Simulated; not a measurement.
Geometry relaxation, with input and output: C$_{3}$H$_{9}$OSi (part 1 of 2)

System: C$_{3}$H$_{9}$OSi, multiplicity 2.
Method: B3LYP/def2-SVP, UKS.

Figures and captions count atoms from 1; the log counts them from 0 in places.

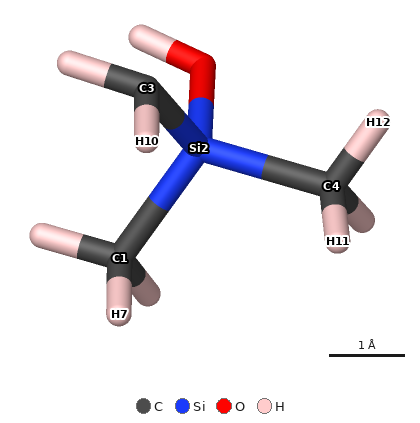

Figure 1. The starting structure (stick view, seen at a tilt; atoms are numbered from 1 in the order of the input).

**The input**
```yaml
crystal:
  periodic: [false, false, false]
  atoms:
    - {symbol: C, position_ang: [-1.759880, 0.191150, 0.071540]}
    - {symbol: Si, position_ang: [0.089930, 0.200980, -0.204700]}
    - {symbol: C, position_ang: [0.959910, 0.370300, 1.442320]}
    - {symbol: C, position_ang: [0.639300, -1.339490, -1.093220]}
    - {symbol: O, position_ang: [0.516200, 1.448090, -1.213440]}
    - {symbol: H, position_ang: [-2.095970, 1.106050, 0.568270]}
    - {symbol: H, position_ang: [-2.057470, -0.651720, 0.702020]}
    - {symbol: H, position_ang: [-2.296730, 0.107790, -0.876880]}
    - {symbol: H, position_ang: [0.664600, 1.288070, 1.959260]}
    - {symbol: H, position_ang: [0.718200, -0.468650, 2.101280]}
    - {symbol: H, position_ang: [0.405110, -2.234400, -0.510590]}
    - {symbol: H, position_ang: [1.717690, -1.322690, -1.268870]}
    - {symbol: H, position_ang: [0.142180, -1.426990, -2.062380]}
    - {symbol: H, position_ang: [0.312140, 2.338130, -0.925910]}
basis:
  gaussian:
    orbitals: def2-SVP
magnetization:
  spin_polarized: true
  initial_magnetization: 1
hamiltonian:
  xc: {name: B3LYP}
relax: {}
```

Hardware: 8 threads of Arm Neoverse V1, 24 GiB of memory available, shared host.

Launched with:
```bash
dft run in.yaml --threads 8 --pin off --max-ram 17400MiB --events-out events.jsonl --progress --plain --runs-dir runs
```

**Output**
```
The last accepted step is kept in runs//last_step.txt (removed where the run ends without a failure and the disk answers)
Functional definition: B3LYP
  name "B3LYP"
  parameter a0 = 0.2
  parameter ax = 0.72
  parameter ac = 0.81
  exchange = (1 - a0 - ax)*slater_x + ax*b88_x + a0*exact_x
  correlation = (1 - ac)*vwn_rpa_c + ac*lyp_c
1295 factors; integrals over basis functions are off by at most 3.9e-4 eV
mean field evaluation 1: about -13162.8055 eV, gradient 5.6e1 eV
mean field evaluation 2: about -13155.2989 eV, gradient 7.0e1 eV
mean field evaluation 4: about -13176.6806 eV, gradient 2.3e0 eV
mean field evaluation 8: about -13176.7090 eV, gradient 1.4e-1 eV
mean field evaluation 16: about -13176.7092 eV, gradient 4.4e-5 eV
mean field -13176.70918009 eV, -484.2351308740 hartree, gradient 4.4e-5 eV, S^2 0.752845; 0 other end points of the search recorded, 0 dependent functions left out
the calculation of the forces begins
reference -13176.70942932 eV, -484.2351400330 hartree; 25, 24 occupied and 94, 95 virtual orbitals, 1295 factors
relax step   1: F+E_penalty+E_count = -13176.70918009 eV  Δ(F+E_penalty+E_count) = +0.000e0 eV  max|allowed force component| = 1.662e0 eV/Å  Δτ_max = 0.0000 Å  (29 SCF iters, accepted)
these checks for a lower state are left out or cut short: starts, cluster_reference, orbital_swaps, neighbouring_geometries, increment
1295 factors; integrals over basis functions are off by at most 4.2e-4 eV
mean field -13176.93804436 eV, -484.2435414809 hartree, gradient 2.3e-5 eV, S^2 0.753552; 0 other end points of the search recorded, 0 dependent functions left out
[... from here on the field's lines of each further geometry are left out, up to the last ...]
relax step   2: F+E_penalty+E_count = -13176.93804436 eV  Δ(F+E_penalty+E_count) = -2.289e-1 eV  max|allowed force component| = 1.397e0 eV/Å  Δτ_max = 0.1937 Å  (30 SCF iters, accepted)
relax step   3: F+E_penalty+E_count = -13177.02263910 eV  Δ(F+E_penalty+E_count) = -8.459e-2 eV  max|allowed force component| = 8.196e-1 eV/Å  Δτ_max = 0.1319 Å  (31 SCF iters, accepted)
relax step   4: F+E_penalty+E_count = -13177.05308708 eV  Δ(F+E_penalty+E_count) = -3.045e-2 eV  max|allowed force component| = 1.374e-1 eV/Å  Δτ_max = 0.0930 Å  (31 SCF iters, accepted)
relax step   5: F+E_penalty+E_count = -13177.05480212 eV  Δ(F+E_penalty+E_count) = -1.715e-3 eV  max|allowed force component| = 1.199e-1 eV/Å  Δτ_max = 0.0967 Å  (27 SCF iters, accepted)
relax step   6: F+E_penalty+E_count = -13177.05938425 eV  Δ(F+E_penalty+E_count) = -4.582e-3 eV  max|allowed force component| = 4.213e-2 eV/Å  Δτ_max = 0.1432 Å  (31 SCF iters, accepted)
relax step   7: F+E_penalty+E_count = -13177.04518546 eV  Δ(F+E_penalty+E_count) = +1.420e-2 eV  max|allowed force component| = 6.958e-1 eV/Å  Δτ_max = 0.1952 Å  (30 SCF iters, rejected (line search))
relax step   8: F+E_penalty+E_count = -13177.06227179 eV  Δ(F+E_penalty+E_count) = -2.888e-3 eV  max|allowed force component| = 3.777e-2 eV/Å  Δτ_max = 0.0976 Å  (29 SCF iters, accepted)
relax step   9: F+E_penalty+E_count = -13177.06388953 eV  Δ(F+E_penalty+E_count) = -1.618e-3 eV  max|allowed force component| = 2.142e-1 eV/Å  Δτ_max = 0.0979 Å  (26 SCF iters, accepted)
relax step  10: F+E_penalty+E_count = -13177.06643343 eV  Δ(F+E_penalty+E_count) = -2.544e-3 eV  max|allowed force component| = 1.847e-1 eV/Å  Δτ_max = 0.0689 Å  (26 SCF iters, accepted)
relax step  11: F+E_penalty+E_count = -13177.06130962 eV  Δ(F+E_penalty+E_count) = +5.124e-3 eV  max|allowed force component| = 5.451e-1 eV/Å  Δτ_max = 0.1837 Å  (30 SCF iters, rejected (line search))
relax step  12: F+E_penalty+E_count = -13177.07111711 eV  Δ(F+E_penalty+E_count) = -4.684e-3 eV  max|allowed force component| = 7.006e-2 eV/Å  Δτ_max = 0.0918 Å  (29 SCF iters, accepted)
relax step  13: F+E_penalty+E_count = -13177.07485922 eV  Δ(F+E_penalty+E_count) = -3.742e-3 eV  max|allowed force component| = 4.194e-2 eV/Å  Δτ_max = 0.1000 Å  (29 SCF iters, accepted)
relax step  14: F+E_penalty+E_count = -13177.07516421 eV  Δ(F+E_penalty+E_count) = -3.050e-4 eV  max|allowed force component| = 3.038e-1 eV/Å  Δτ_max = 0.1463 Å  (30 SCF iters, accepted)
relax step  15: F+E_penalty+E_count = -13177.08350410 eV  Δ(F+E_penalty+E_count) = -8.340e-3 eV  max|allowed force component| = 4.951e-2 eV/Å  Δτ_max = 0.1581 Å  (30 SCF iters, accepted)
relax step  16: F+E_penalty+E_count = -13177.08238773 eV  Δ(F+E_penalty+E_count) = +1.116e-3 eV  max|allowed force component| = 2.317e-1 eV/Å  Δτ_max = 0.1475 Å  (30 SCF iters, rejected (line search))
relax step  17: F+E_penalty+E_count = -13177.08515071 eV  Δ(F+E_penalty+E_count) = -1.647e-3 eV  max|allowed force component| = 1.929e-2 eV/Å  Δτ_max = 0.0737 Å  (26 SCF iters, accepted)
relax step  18: F+E_penalty+E_count = -13177.08551204 eV  Δ(F+E_penalty+E_count) = -3.613e-4 eV  max|allowed force component| = 1.355e-1 eV/Å  Δτ_max = 0.0976 Å  (29 SCF iters, accepted)
relax step  19: F+E_penalty+E_count = -13177.08465014 eV  Δ(F+E_penalty+E_count) = +8.619e-4 eV  max|allowed force component| = 2.039e-1 eV/Å  Δτ_max = 0.0551 Å  (27 SCF iters, rejected (line search))
relax step  20: F+E_penalty+E_count = -13177.08656521 eV  Δ(F+E_penalty+E_count) = -1.053e-3 eV  max|allowed force component| = 1.296e-2 eV/Å  Δτ_max = 0.0275 Å  (27 SCF iters, accepted)
relax step  21: F+E_penalty+E_count = -13177.08675060 eV  Δ(F+E_penalty+E_count) = -1.854e-4 eV  max|allowed force component| = 5.072e-3 eV/Å  Δτ_max = 0.0338 Å  (27 SCF iters, accepted)
relax step  22: F+E_penalty+E_count = -13177.08671240 eV  Δ(F+E_penalty+E_count) = +3.820e-5 eV  max|allowed force component| = 6.909e-2 eV/Å  Δτ_max = 0.0698 Å  (26 SCF iters, rejected (line search))
relax step  23: F+E_penalty+E_count = -13177.08683071 eV  Δ(F+E_penalty+E_count) = -8.011e-5 eV  max|allowed force component| = 1.969e-2 eV/Å  Δτ_max = 0.0341 Å  (27 SCF iters, accepted)
relax step  24: F+E_penalty+E_count = -13177.08683711 eV  Δ(F+E_penalty+E_count) = -6.395e-6 eV  max|allowed force component| = 3.291e-2 eV/Å  Δτ_max = 0.0367 Å  (27 SCF iters, accepted)
relax step  25: F+E_penalty+E_count = -13177.08690484 eV  Δ(F+E_penalty+E_count) = -6.774e-5 eV  max|allowed force component| = 1.378e-2 eV/Å  Δτ_max = 0.0104 Å  (26 SCF iters, accepted)
the calculation of the forces begins
reference -13177.08716828 eV, -484.2490216837 hartree; 25, 24 occupied and 94, 95 virtual orbitals, 1295 factors
relax step  26: F+E_penalty+E_count = -13177.08690932 eV  Δ(F+E_penalty+E_count) = -4.480e-6 eV  max|allowed force component| = 7.155e-3 eV/Å  Δτ_max = 0.0006 Å  (22 SCF iters, accepted)
```

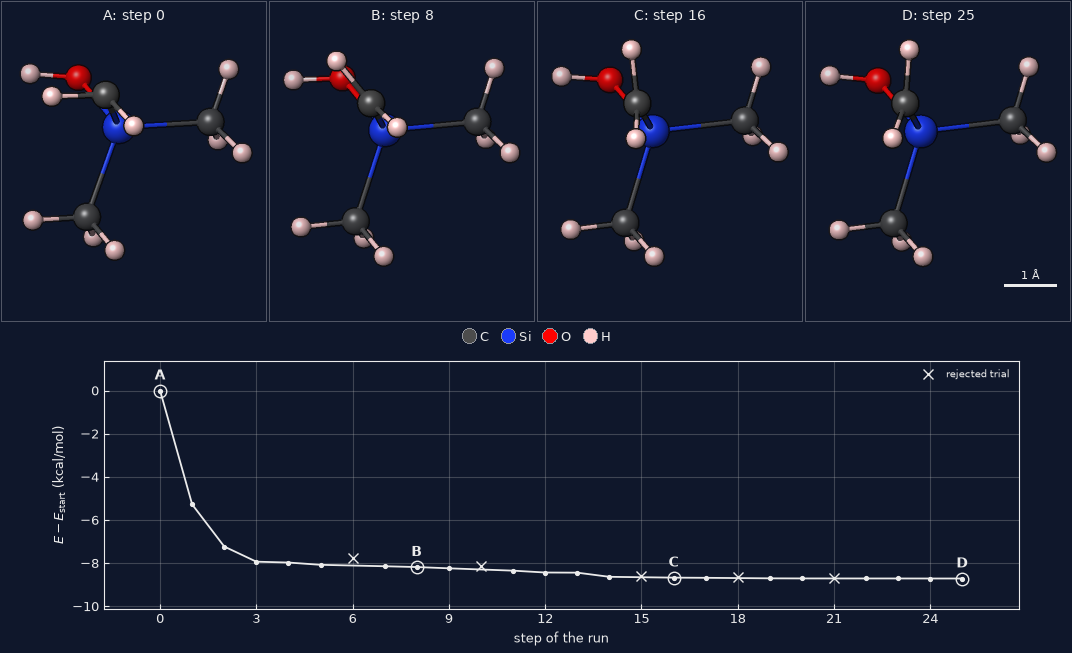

Figure 2. Frames of the relaxation (ball-and-stick view, seen at a tilt) above the curves, on which the letters mark them (the first geometry is step 0 here and step 1 in the log).

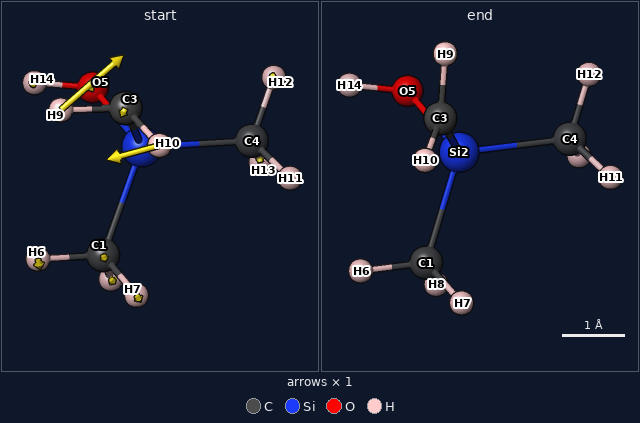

Figure 3. Before (left) and after (right) the relaxation, at one scale (ball-and-stick view, seen at a tilt). The yellow arrows give the displacements, at true length. After 25 geometry steps the energy has fallen by 8.71 kcal/mol. Largest force component: 1.7 eV/Å at the start, 0.0072 eV/Å at the end. The line search rejected the trial steps at points 6, 10, 15, 18, 21 (counted from 0) and went back. The largest move after the best rigid fit is that of H9, 1.39 Å. By element the largest moves are H 1.39 Å, C 0.19 Å, O 0.11 Å, Si 0.09 Å. Distances before and after: Si2–O5 1.660 → 1.685 Å, Si2–C4 1.861 → 1.878 Å, C1–Si2 1.870 → 1.885 Å, C1–H6 1.094 → 1.103 Å. Among the angles that change: Si2–C3–H10 111.0° → 123.9°, Si2–C3–H9 111.5° → 122.2°, H9–C3–H10 107.4° → 113.9°. (Atoms are counted from 1 in the order of the input.)

```
1295 factors; integrals over basis functions are off by at most 7.1e-4 eV
mean field -13177.08690932 eV, -484.2490121673 hartree, gradient 2.4e-5 eV, S^2 0.753269; 1 other end points of the search recorded, 0 dependent functions left out
the calculation of the forces begins
reference -13177.08716828 eV, -484.2490216837 hartree; 25, 24 occupied and 94, 95 virtual orbitals, 1295 factors
Total energy: -13177.08716828 eV, -484.2490216837 hartree
Atom 0 at    -1.874568     0.088868     0.016388 Å, force    -0.000287    -0.000036    -0.000250 eV/Å
Atom 1 at    -0.003358     0.210525    -0.178456 Å, force     0.001322     0.001152    -0.001464 eV/Å
Atom 2 at     0.775113     0.388018     1.504928 Å, force    -0.002521    -0.001343     0.007155 eV/Å
Atom 3 at     0.676590    -1.280177    -1.096226 Å, force     0.000433    -0.000478    -0.000709 eV/Å
Atom 4 at     0.422294     1.520799    -1.148967 Å, force    -0.002394    -0.001436     0.003805 eV/Å
Atom 5 at    -2.292588     0.979676     0.514648 Å, force    -0.000042     0.000074     0.000245 eV/Å
Atom 6 at    -2.152361    -0.790121     0.622640 Å, force    -0.000058     0.000145    -0.000037 eV/Å
Atom 7 at    -2.366547    -0.009228    -0.965176 Å, force     0.000269     0.000005     0.000088 eV/Å
Atom 8 at     1.835413     0.640831     1.635536 Å, force    -0.002293    -0.000797    -0.000390 eV/Å
Atom 9 at     0.236661     0.229788     2.447925 Å, force     0.004386     0.001591    -0.006438 eV/Å
Atom 10 at     0.440207    -2.219576    -0.570618 Å, force     0.000010     0.000113    -0.000045 eV/Å
Atom 11 at     1.771633    -1.211720    -1.197288 Å, force     0.000008     0.000212     0.000103 eV/Å
Atom 12 at     0.246860    -1.336630    -2.110195 Å, force     0.000068     0.000055     0.000287 eV/Å
Atom 13 at     0.239861     2.395567    -0.786439 Å, force     0.001099     0.000742    -0.002350 eV/Å
Dipole moment:    -0.117284     0.075263     0.240823 e Å
```

**Trajectory as extended XYZ (Å, eV, eV/Å), 26 frames, from step=1 to step=26**
```
14
Properties=species:S:1:pos:R:3:forces:R:3 step=1 energy=-13176.70918
C    -1.7599    0.1911    0.0715   -0.0121   0.0121   0.2488
Si    0.0899    0.2010   -0.2047    0.7831  -0.3356  -0.1080
C     0.9599    0.3703    1.4423   -1.6617  -0.0906  -0.1489
C     0.6393   -1.3395   -1.0932   -0.0923   0.0263   0.0443
O     0.5162    1.4481   -1.2134    0.1225   0.2838  -0.5313
H    -2.0960    1.1060    0.5683   -0.1324   0.2523   0.1372
H    -2.0575   -0.6517    0.7020   -0.1204  -0.2294   0.1729
H    -2.2967    0.1078   -0.8769   -0.0998  -0.0254  -0.3168
H     0.6646    1.2881    1.9593    0.5766   0.4513   0.2735
H     0.7182   -0.4687    2.1013    0.5773  -0.3585   0.3405
H     0.4051   -2.2344   -0.5106   -0.0555  -0.2858   0.1514
H     1.7177   -1.3227   -1.2689    0.2966   0.0185  -0.0386
H     0.1422   -1.4270   -2.0624   -0.1434  -0.0465  -0.2895
H     0.3121    2.3381   -0.9259   -0.0386   0.3276   0.0646
14
Properties=species:S:1:pos:R:3:forces:R:3 step=2 energy=-13176.93804
C    -1.7856    0.1885    0.0495   -0.1384  -0.0172  -0.1492
Si    0.0744    0.1991   -0.2341    0.0826  -0.0935   0.5557
C     0.8315    0.3708    1.4756   -0.2982   0.1941   1.3967
C     0.6333   -1.3541   -1.1114    0.0723   0.0087   0.0403
O     0.5030    1.4670   -1.2334    0.1135   0.1217  -0.1802
H    -2.1352    1.1074    0.5445    0.0021   0.0607   0.0280
H    -2.0968   -0.6621    0.6746    0.0021  -0.0563   0.0386
H    -2.3056    0.1071   -0.9168   -0.1244  -0.0084  -0.0782
H     0.8196    1.3530    2.0556    0.1581  -0.9438  -0.7887
H     0.8547   -0.4923    2.2132    0.1246   0.7054  -0.8466
H     0.3901   -2.2552   -0.5286   -0.0213  -0.0441   0.0477
H     1.7217   -1.3348   -1.2656    0.0786  -0.0174  -0.0302
H     0.1535   -1.4469   -2.0966   -0.0411   0.0179  -0.0608
H     0.2966    2.3590   -0.9378   -0.0106   0.0722   0.0267
14
Properties=species:S:1:pos:R:3:forces:R:3 step=3 energy=-13177.02264
C    -1.8313    0.1847    0.0138   -0.0544  -0.0074  -0.1331
Si    0.0438    0.2026   -0.2105   -0.0424  -0.0897   0.3698
C     0.7980    0.3639    1.4947    0.1914   0.1051   0.8196
C     0.6319   -1.3464   -1.0809    0.0543  -0.0274   0.0066
O     0.5000    1.4718   -1.2028    0.0734   0.1279  -0.0932
H    -2.1915    1.1037    0.5046    0.0018   0.0157   0.0127
H    -2.1507   -0.6681    0.6345    0.0051  -0.0141   0.0182
H    -2.3382    0.1023   -0.9625   -0.0271   0.0001  -0.0027
H     0.9475    1.3421    2.0253   -0.0777  -0.6199  -0.4640
H     0.9794   -0.5045    2.1803   -0.0982   0.5009  -0.5355
H     0.3812   -2.2506   -0.5031   -0.0096  -0.0122   0.0093
H     1.7243   -1.3243   -1.2201    0.0073  -0.0036  -0.0063
H     0.1662   -1.4364   -2.0752   -0.0139   0.0030  -0.0096
H     0.2946    2.3659   -0.9094   -0.0100   0.0216   0.0081
14
Properties=species:S:1:pos:R:3:forces:R:3 step=4 energy=-13177.05309
C    -1.8533    0.1816   -0.0048   -0.0415  -0.0119   0.0130
Si    0.0274    0.1976   -0.1795    0.0744   0.1334  -0.1374
C     0.8010    0.3598    1.5029   -0.0102   0.0013   0.0601
C     0.6336   -1.3451   -1.0595   -0.0431   0.0164   0.0172
O     0.5068    1.4797   -1.1661   -0.0289  -0.1016   0.0410
H    -2.2231    1.1006    0.4815    0.0120  -0.0090  -0.0127
H    -2.1872   -0.6701    0.6124    0.0066   0.0061  -0.0122
H    -2.3416    0.0997   -0.9903    0.0033  -0.0008  -0.0072
H     1.0211    1.3283    1.9701    0.0241  -0.0049  -0.0037
H     1.0127   -0.5003    2.1497    0.0203  -0.0134   0.0171
H     0.3907   -2.2553   -0.4871   -0.0078  -0.0089  -0.0012
H     1.7247   -1.3154   -1.2062    0.0049   0.0149   0.0034
H     0.1592   -1.4275   -2.0511    0.0087  -0.0210  -0.0011
H     0.2831    2.3730   -0.8833   -0.0229  -0.0004   0.0237
14
Properties=species:S:1:pos:R:3:forces:R:3 step=5 energy=-13177.05480
C    -1.8525    0.1799   -0.0149    0.0343   0.0025   0.0080
Si    0.0320    0.2085   -0.1856   -0.1199  -0.0509   0.0722
C     0.8032    0.3537    1.5067    0.0148   0.0743  -0.0618
C     0.6313   -1.3403   -1.0536    0.0422   0.0120  -0.0448
O     0.4918    1.4951   -1.1663    0.0391  -0.0044   0.0322
H    -2.2237    1.0991    0.4685   -0.0240  -0.0053  -0.0004
H    -2.1819   -0.6733    0.6017   -0.0014   0.0072   0.0060
H    -2.3377    0.0933   -1.0017    0.0123   0.0080  -0.0019
H     1.1132    1.3114    1.9458    0.0006  -0.0247  -0.0111
H     0.9664   -0.5064    2.1675   -0.0097  -0.0230   0.0069
H     0.3825   -2.2436   -0.4731    0.0232  -0.0005   0.0170
H     1.7237   -1.3062   -1.1928    0.0009  -0.0402   0.0050
H     0.1669   -1.4399   -2.0479   -0.0104   0.0152  -0.0080
H     0.2400    2.3753   -0.8656   -0.0020   0.0299  -0.0193
14
Properties=species:S:1:pos:R:3:forces:R:3 step=6 energy=-13177.05938
C    -1.8544    0.1760   -0.0129   -0.0003  -0.0017  -0.0081
Si    0.0284    0.2108   -0.1762    0.0022   0.0172   0.0382
C     0.8017    0.3465    1.5129   -0.0112   0.0009  -0.0133
C     0.6392   -1.3298   -1.0566   -0.0086  -0.0111  -0.0146
O     0.5044    1.5026   -1.1417    0.0298  -0.0421  -0.0348
H    -2.2402    1.0966    0.4566    0.0032  -0.0042  -0.0009
H    -2.1790   -0.6719    0.6132   -0.0081  -0.0053   0.0017
H    -2.3330    0.0717   -1.0012    0.0031   0.0008   0.0026
H     1.2435    1.2727    1.9006    0.0167   0.0020  -0.0018
H     0.8439   -0.4943    2.2172   -0.0076   0.0044   0.0077
H     0.4085   -2.2385   -0.4756    0.0033   0.0147  -0.0010
H     1.7298   -1.2899   -1.2071   -0.0011   0.0002   0.0001
H     0.1619   -1.4282   -2.0453    0.0045  -0.0021  -0.0048
H     0.2005    2.3824   -0.8954   -0.0259   0.0263   0.0290
14
Properties=species:S:1:pos:R:3:forces:R:3 step=7 energy=-13177.04519 accepted=F
C    -1.8565    0.1686   -0.0139   -0.0203   0.0053  -0.0026
Si    0.0259    0.2150   -0.1640    0.0489   0.0441  -0.0216
C     0.7990    0.3406    1.5237    0.3048   0.1994   0.4766
C     0.6461   -1.3171   -1.0583   -0.0251  -0.0313   0.0159
O     0.5135    1.5134   -1.1141   -0.0857   0.2380  -0.0244
H    -2.2573    1.0886    0.4445    0.0171  -0.0090  -0.0032
H    -2.1777   -0.6770    0.6170   -0.0113  -0.0099  -0.0034
H    -2.3257    0.0503   -1.0054    0.0036  -0.0022   0.0130
H     1.4206    1.2206    1.8372   -0.4277  -0.6958  -0.1390
H     0.6939   -0.4705    2.2809    0.1125   0.4852  -0.2898
H     0.4325   -2.2304   -0.4768   -0.0076   0.0266  -0.0179
H     1.7349   -1.2686   -1.2182   -0.0023   0.0207  -0.0054
H     0.1587   -1.4161   -2.0425    0.0139  -0.0057   0.0034
H     0.1474    2.3891   -0.9212    0.0791  -0.2655  -0.0017
14
Properties=species:S:1:pos:R:3:forces:R:3 step=8 energy=-13177.06227
C    -1.8547    0.1694   -0.0131    0.0078  -0.0096   0.0199
Si    0.0286    0.2100   -0.1722   -0.0290   0.0272  -0.0378
C     0.8022    0.3495    1.5152    0.0078   0.0256   0.0090
C     0.6414   -1.3258   -1.0596    0.0154  -0.0107   0.0001
O     0.4978    1.5042   -1.1395    0.0021   0.0258   0.0190
H    -2.2407    1.0849    0.4659   -0.0070  -0.0027  -0.0044
H    -2.1820   -0.6853    0.6027   -0.0029   0.0007  -0.0014
H    -2.3299    0.0758   -1.0040    0.0048   0.0019   0.0021
H     1.3295    1.2477    1.8618    0.0037  -0.0254  -0.0121
H     0.7709   -0.4610    2.2548   -0.0104   0.0061   0.0053
H     0.4083   -2.2343   -0.4801    0.0074  -0.0091  -0.0019
H     1.7326   -1.2846   -1.2044    0.0030  -0.0064   0.0026
H     0.1704   -1.4232   -2.0513   -0.0101   0.0097   0.0012
H     0.1807    2.3794   -0.8875    0.0076  -0.0331  -0.0016
```

The run behind this (14 atoms in its input) took 39 s of wall time on 8 threads of Arm Neoverse V1. The machine was shared, so the time is rough. The program was a development build.
